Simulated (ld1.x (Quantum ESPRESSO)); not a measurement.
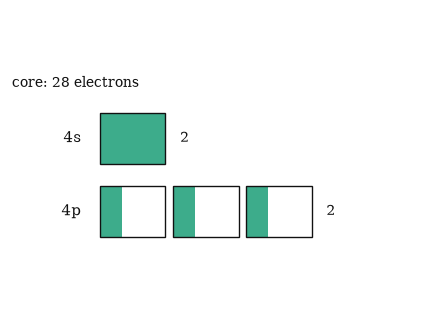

The valence shells of the reference configuration: a box for each of the 2l + 1 orbitals, shaded by the share of the shell that is filled, with the electron count at the right.

Ge: pseudopotential generation (part 1 of 2)

- system: germanium (Ge, Z = 32), core [Ar] 3d10, reference valence 4s2 4p2, valence charge 4.
- method: RRKJ potential, LDA (PZ), scalar-relativistic, made with ld1.x (Quantum ESPRESSO) 7.5

## Input file
```
 &input
   title='Ge', zed=32., rel=1, dft='PZ', iswitch=3,
   config='[Ar] 3d10 4s2 4p2',
   nld=2, rlderiv=2.55, eminld=-3.0, emaxld=5.0, deld=0.02
 /
 &inputp
   pseudotype=2, tm=.false., rho0=0.001, lloc=0,
   nlcc=.true., new_core_ps=.true., rcore=1.05,
   file_pseudopw='Ge.UPF', file_wfcaegen='ae.wfc', file_wfcncgen='nc.wfc', file_beta='beta', file_chi='chi'
 /
2
4P  2  1   2.00   0.00  2.35  2.35  0.0
4S  1  0   2.00   0.00  1.20  1.20  0.0
 &test
   configts(1)='4s2 4p2'
 /
```

## Input of the test run
```
 &input
   title='Ge', zed=32., rel=1, dft='PZ', iswitch=2,
   config='[Ar] 3d10 4s2 4p2'
 /
 &test
   file_pseudo='Ge.UPF', nconf=10,
   configts(1)='4s2 4p2',
   configts(2)='4s2 4p1',
   configts(3)='4s2 4p0',
   configts(4)='4s1 4p0',
   configts(5)='4s2 4p2.3',
   configts(6)='4s1 4p2',
   configts(7)='4s2 4p1.5',
   configts(8)='4s1 4p3',
   configts(9)='4s2 4p2', lsdts(9)=1,
   configts(10)='4s2 4p1', lsdts(10)=1
 /
```

Hardware: 1 CPU thread, shared host.

Run as:
```bash
ld1.x < Ge.in > Ge.out
```

## Log
```
     Program LD1 v.7.5
     --------------------------- All-electron run ----------------------------

     Ge
     scalar relativistic calculation

     atomic number is 32.00
     dft =PZ   lsd =0 sic =0 latt =0  beta=0.20 tr2=1.0E-14
     Exchange-correlation= PZ
                           (   1   1   0   0   0   0   0)
     mesh =1207 r(mesh) = 100.41023 a.u. xmin = -7.00 dx = 0.01250
     1 Ry =  13.60569312 eV, c = 137.03599908

     n l     nl                  e(Ry)          e(Ha)          e(eV)
     1 0     1S 1( 2.00)      -804.1611      -402.0806    -10941.1695
     2 0     2S 1( 2.00)      -100.6529       -50.3264     -1369.4521
     2 1     2P 1( 6.00)       -88.0558       -44.0279     -1198.0608
     3 0     3S 1( 2.00)       -12.3282        -6.1641      -167.7335
     3 1     3P 1( 6.00)        -8.4803        -4.2401      -115.3798
     3 2     3D 1(10.00)        -2.1721        -1.0861       -29.5534
     4 0     4S 1( 2.00)        -0.8783        -0.4391       -11.9492
     4 1     4P 1( 2.00)        -0.2978        -0.1489        -4.0524

     final scf error:  4.7E-15 reached in  30 iterations

     Etot =   -4191.792465 Ry,   -2095.896232 Ha,  -57032.241908 eV

     Ekin =    4266.124265 Ry,    2133.062132 Ha,   58043.577571 eV
     Encl =  -10108.779457 Ry,   -5054.389729 Ha, -137536.951145 eV
     Eh   =    1803.889143 Ry,     901.944572 Ha,   24543.162109 eV
     Exc  =    -153.026415 Ry,     -76.513207 Ha,   -2082.030442 eV

     normalization and overlap integrals

     s(1S/1S) =  1.000000  <r> =   0.0471  <r2> =    0.0030  r(max) =   0.0309
     s(2S/2S) =  1.000000  <r> =   0.2104  <r2> =    0.0522  r(max) =   0.1754
     s(2P/2P) =  1.000000  <r> =   0.1839  <r2> =    0.0414  r(max) =   0.1418
     s(3S/3S) =  1.000000  <r> =   0.6254  <r2> =    0.4515  r(max) =   0.5402
     s(3P/3P) =  1.000000  <r> =   0.6478  <r2> =    0.4946  r(max) =   0.5402
     s(3D/3D) =  1.000000  <r> =   0.7371  <r2> =    0.6985  r(max) =   0.5012
     s(4S/4S) =  1.000000  <r> =   2.1065  <r2> =    5.1396  r(max) =   1.7277
     s(4P/4P) =  1.000000  <r> =   2.8791  <r2> =    9.9061  r(max) =   2.1908

     ------------------------ End of All-electron run ------------------------

     --------------------- Generating NC pseudopotential ---------------------

      Generating local pot.: lloc=0, matching radius rcloc =   1.2000

      Computing core charge for nlcc:

       r > 1.06 : true rho core
      Core charge pseudized with two Bessel functions
      Integrated core pseudo-charge :  15.81

      Wfc   4P  rcut= 2.361  Estimated cut-off energy=       31.27 Ry
      This function has    0 nodes for 0 < r <    2.361

     ------------------- End of pseudopotential generation -------------------

     --------------------------- All-electron run ----------------------------

     Ge
     scalar relativistic calculation

     atomic number is 32.00
     dft =PZ   lsd =0 sic =0 latt =0  beta=0.20 tr2=1.0E-14
     Exchange-correlation= PZ
                           (   1   1   0   0   0   0   0)
     mesh =1207 r(mesh) = 100.41023 a.u. xmin = -7.00 dx = 0.01250
     1 Ry =  13.60569312 eV, c = 137.03599908

     n l     nl                  e(Ry)          e(Ha)          e(eV)
     1 0     1S 1( 2.00)      -804.1611      -402.0806    -10941.1695
     2 0     2S 1( 2.00)      -100.6529       -50.3264     -1369.4521
     2 1     2P 1( 6.00)       -88.0558       -44.0279     -1198.0608
     3 0     3S 1( 2.00)       -12.3282        -6.1641      -167.7335
     3 1     3P 1( 6.00)        -8.4803        -4.2401      -115.3798
     3 2     3D 1(10.00)        -2.1721        -1.0861       -29.5534
     4 0     4S 1( 2.00)        -0.8783        -0.4391       -11.9492
     4 1     4P 1( 2.00)        -0.2978        -0.1489        -4.0524

     final scf error:  4.7E-15 reached in  30 iterations

     Etot =   -4191.792465 Ry,   -2095.896232 Ha,  -57032.241908 eV

     Ekin =    4266.124265 Ry,    2133.062132 Ha,   58043.577571 eV
     Encl =  -10108.779457 Ry,   -5054.389729 Ha, -137536.951145 eV
     Eh   =    1803.889143 Ry,     901.944572 Ha,   24543.162109 eV
     Exc  =    -153.026415 Ry,     -76.513207 Ha,   -2082.030442 eV

     normalization and overlap integrals

     s(1S/1S) =  1.000000  <r> =   0.0471  <r2> =    0.0030  r(max) =   0.0309
     s(2S/2S) =  1.000000  <r> =   0.2104  <r2> =    0.0522  r(max) =   0.1754
     s(2P/2P) =  1.000000  <r> =   0.1839  <r2> =    0.0414  r(max) =   0.1418
     s(3S/3S) =  1.000000  <r> =   0.6254  <r2> =    0.4515  r(max) =   0.5402
     s(3P/3P) =  1.000000  <r> =   0.6478  <r2> =    0.4946  r(max) =   0.5402
     s(3D/3D) =  1.000000  <r> =   0.7371  <r2> =    0.6985  r(max) =   0.5012
     s(4S/4S) =  1.000000  <r> =   2.1065  <r2> =    5.1396  r(max) =   1.7277
     s(4P/4P) =  1.000000  <r> =   2.8791  <r2> =    9.9061  r(max) =   2.1908

     ------------------------ End of All-electron run ------------------------

     Computing logarithmic derivative in   2.56135
     Computing logarithmic derivative in   2.56135
     Computing the partial wave expansion
       no projector for channel:   0
     R is outside the sphere for l=    1 j= 0.00

     ---------------------- Testing the pseudopotential ----------------------

     Ge
     scalar relativistic calculation

     atomic number is 32.00   valence charge is  4.00
     dft =PZ   lsd =0 sic =0 latt =0  beta=0.20 tr2=1.0E-14
     mesh =1207 r(mesh) = 100.41023 xmin = -7.00 dx = 0.01250

     n l     nl             e AE (Ry)        e PS (Ry)    De AE-PS (Ry)
     1 0     4S   1( 2.00)       -0.87825       -0.87824       -0.00001
     2 1     4P   1( 2.00)       -0.29784       -0.29784        0.00000

     eps = 6.9E-15  iter = 12

     Etot =   -4191.792465 Ry,   -2095.896232 Ha,  -57032.241908 eV
     Etotps =   -44.594067 Ry,     -22.297033 Ha,    -606.733184 eV

     Ekin =       2.926496 Ry,       1.463248 Ha,      39.817013 eV
     Encl =     -13.781897 Ry,      -6.890949 Ha,    -187.512265 eV
     Ehrt =       5.849944 Ry,       2.924972 Ha,      79.592549 eV
     Ecxc =     -39.550708 Ry,     -19.775354 Ha,    -538.114789 eV
     (Ecc =     -36.796152 Ry,     -18.398076 Ha,    -500.637146 eV)
     Epseu=      -0.037903 Ry,      -0.018951 Ha,      -0.515692 eV

     ---------------------- End of pseudopotential test ----------------------
```

## Output of the test run (extracts)
```
     ---------------------- Testing the pseudopotential ----------------------

     Ge
     scalar relativistic calculation

     atomic number is 32.00   valence charge is  4.00
     dft =PZ   lsd =0 sic =0 latt =0  beta=0.20 tr2=1.0E-14
     mesh =1207 r(mesh) = 100.41023 xmin = -7.00 dx = 0.01250

     n l     nl             e AE (Ry)        e PS (Ry)    De AE-PS (Ry)
     1 0     4S   1( 2.00)       -0.87825       -0.87824       -0.00001
     2 1     4P   1( 2.00)       -0.29784       -0.29784        0.00000

     eps = 4.2E-15  iter = 17

     Etot =   -4191.792465 Ry,   -2095.896232 Ha,  -57032.241908 eV
     Etotps =   -44.594066 Ry,     -22.297033 Ha,    -606.733180 eV

     Ekin =       2.926497 Ry,       1.463248 Ha,      39.817015 eV
     Encl =     -13.781897 Ry,      -6.890949 Ha,    -187.512262 eV
     Ehrt =       5.849944 Ry,       2.924972 Ha,      79.592547 eV
     Ecxc =     -39.550707 Ry,     -19.775354 Ha,    -538.114788 eV
     (Ecc =     -36.796152 Ry,     -18.398076 Ha,    -500.637146 eV)
     Epseu=      -0.037903 Ry,      -0.018951 Ha,      -0.515692 eV

     ---------------------- End of pseudopotential test ----------------------

     ---------------------- Testing the pseudopotential ----------------------

     Ge
     scalar relativistic calculation

     atomic number is 32.00   valence charge is  4.00
     dft =PZ   lsd =0 sic =0 latt =0  beta=0.20 tr2=1.0E-14
     mesh =1207 r(mesh) = 100.41023 xmin = -7.00 dx = 0.01250

     n l     nl             e AE (Ry)        e PS (Ry)    De AE-PS (Ry)
     1 0     4S   1( 2.00)       -1.48072       -1.48214        0.00142
     2 1     4P   1( 1.00)       -0.84337       -0.84421        0.00084

     eps = 7.2E-15  iter = 10

     Etot =   -4191.231204 Ry,   -2095.615602 Ha,  -57024.605573 eV
     Etotps =   -44.032397 Ry,     -22.016198 Ha,    -599.091275 eV
     dEtot_ae =       0.561260 Ry
     dEtot_ps =       0.561670 Ry,   Delta E=      -0.000409 Ry

     Ekin =       2.524051 Ry,       1.262025 Ha,      34.341459 eV
     Encl =     -11.145894 Ry,      -5.572947 Ha,    -151.647613 eV
     Ehrt =       3.709171 Ry,       1.854586 Ha,      50.465847 eV
     Ecxc =     -39.097533 Ry,     -19.548766 Ha,    -531.949034 eV
     (Ecc =     -36.796152 Ry,     -18.398076 Ha,    -500.637146 eV)
     Epseu=      -0.022192 Ry,      -0.011096 Ha,      -0.301933 eV

     ---------------------- End of pseudopotential test ----------------------

     ---------------------- Testing the pseudopotential ----------------------

     Ge
     scalar relativistic calculation

     atomic number is 32.00   valence charge is  4.00
     dft =PZ   lsd =0 sic =0 latt =0  beta=0.20 tr2=1.0E-14
     mesh =1207 r(mesh) = 100.41023 xmin = -7.00 dx = 0.01250

     n l     nl             e AE (Ry)        e PS (Ry)    De AE-PS (Ry)
     1 0     4S   1( 2.00)       -2.17815       -2.18306        0.00491
     2 1     4P   1( 0.00)       -1.47900       -1.48181        0.00281

     eps = 2.1E-17  iter =  9

     Etot =   -4190.076128 Ry,   -2095.038064 Ha,  -57008.889960 eV
     Etotps =   -42.875419 Ry,     -21.437710 Ha,    -583.349798 eV
     dEtot_ae =       1.716336 Ry
     dEtot_ps =       1.718647 Ry,   Delta E=      -0.002310 Ry

     Ekin =       1.822732 Ry,       0.911366 Ha,      24.799532 eV
     Encl =      -8.006685 Ry,      -4.003342 Ha,    -108.936495 eV
     Ehrt =       1.867548 Ry,       0.933774 Ha,      25.409287 eV
     Ecxc =     -38.559015 Ry,     -19.279507 Ha,    -524.622121 eV
     (Ecc =     -36.796152 Ry,     -18.398076 Ha,    -500.637146 eV)

     ---------------------- End of pseudopotential test ----------------------

     ---------------------- Testing the pseudopotential ----------------------

     Ge
     scalar relativistic calculation

     atomic number is 32.00   valence charge is  4.00
     dft =PZ   lsd =0 sic =0 latt =0  beta=0.20 tr2=1.0E-14
     mesh =1207 r(mesh) = 100.41023 xmin = -7.00 dx = 0.01250

     n l     nl             e AE (Ry)        e PS (Ry)    De AE-PS (Ry)
     1 0     4S   1( 1.00)       -3.00609       -3.03052        0.02443  !
     2 1     4P   1( 0.00)       -2.23600       -2.24736        0.01135  !

     eps = 5.8E-17  iter =  9

     Etot =   -4187.487630 Ry,   -2093.743815 Ha,  -56973.671651 eV
     Etotps =   -40.273556 Ry,     -20.136778 Ha,    -547.949649 eV
     dEtot_ae =       4.304834 Ry
     dEtot_ps =       4.320510 Ry,   Delta E=      -0.015675 Ry

     Ekin =       1.066214 Ry,       0.533107 Ha,      14.506579 eV
     Encl =      -4.103973 Ry,      -2.051987 Ha,     -55.837402 eV
     Ehrt =       0.494954 Ry,       0.247477 Ha,       6.734195 eV
     Ecxc =     -37.730751 Ry,     -18.865376 Ha,    -513.353022 eV
     (Ecc =     -36.796152 Ry,     -18.398076 Ha,    -500.637146 eV)

     ---------------------- End of pseudopotential test ----------------------

     ---------------------- Testing the pseudopotential ----------------------

     Ge
     scalar relativistic calculation

     atomic number is 32.00   valence charge is  4.00
     dft =PZ   lsd =0 sic =0 latt =0  beta=0.20 tr2=1.0E-14
     mesh =1207 r(mesh) = 100.41023 xmin = -7.00 dx = 0.01250

     n l     nl             e AE (Ry)        e PS (Ry)    De AE-PS (Ry)
     1 0     4S   1( 2.00)       -0.72450       -0.72437       -0.00013
     2 1     4P   1( 2.30)       -0.15929       -0.15923       -0.00006

     eps = 4.0E-15  iter = 12

     Etot =   -4191.860664 Ry,   -2095.930332 Ha,  -57033.169808 eV
     Etotps =   -44.662264 Ry,     -22.331132 Ha,    -607.661060 eV
     dEtot_ae =      -0.068199 Ry
     dEtot_ps =      -0.068198 Ry,   Delta E=      -0.000002 Ry

     Ekin =       2.988111 Ry,       1.494056 Ha,      40.655325 eV
     Encl =     -14.437039 Ry,      -7.218520 Ha,    -196.425926 eV
     Ehrt =       6.487199 Ry,       3.243600 Ha,      88.262841 eV
     Ecxc =     -39.659820 Ry,     -19.829910 Ha,    -539.599334 eV
     (Ecc =     -36.796152 Ry,     -18.398076 Ha,    -500.637146 eV)
     Epseu=      -0.040716 Ry,      -0.020358 Ha,      -0.553966 eV

     ---------------------- End of pseudopotential test ----------------------

     ---------------------- Testing the pseudopotential ----------------------

     Ge
     scalar relativistic calculation

     atomic number is 32.00   valence charge is  4.00
     dft =PZ   lsd =0 sic =0 latt =0  beta=0.20 tr2=1.0E-14
     mesh =1207 r(mesh) = 100.41023 xmin = -7.00 dx = 0.01250

     n l     nl             e AE (Ry)        e PS (Ry)    De AE-PS (Ry)
     1 0     4S   1( 1.00)       -1.55296       -1.56000        0.00704  !
     2 1     4P   1( 2.00)       -0.90019       -0.90254        0.00236

     eps = 7.4E-15  iter = 11

     Etot =   -4190.586127 Ry,   -2095.293064 Ha,  -57015.828851 eV
     Etotps =   -43.384789 Ry,     -21.692394 Ha,    -590.280121 eV
     dEtot_ae =       1.206337 Ry
     dEtot_ps =       1.209278 Ry,   Delta E=      -0.002940 Ry

     Ekin =       2.724435 Ry,       1.362218 Ha,      37.067830 eV
     Encl =     -10.680665 Ry,      -5.340332 Ha,    -145.317844 eV
     Ehrt =       3.503325 Ry,       1.751663 Ha,      47.665168 eV
     Ecxc =     -38.888233 Ry,     -19.444116 Ha,    -529.101358 eV
     (Ecc =     -36.796152 Ry,     -18.398076 Ha,    -500.637146 eV)
     Epseu=      -0.043652 Ry,      -0.021826 Ha,      -0.593916 eV

     ---------------------- End of pseudopotential test ----------------------
```

(Continued in part 2.) Outcome of the run: generated, with a ghost state.

The calculation behind this needed 1.1 s on one thread (processor not recorded).
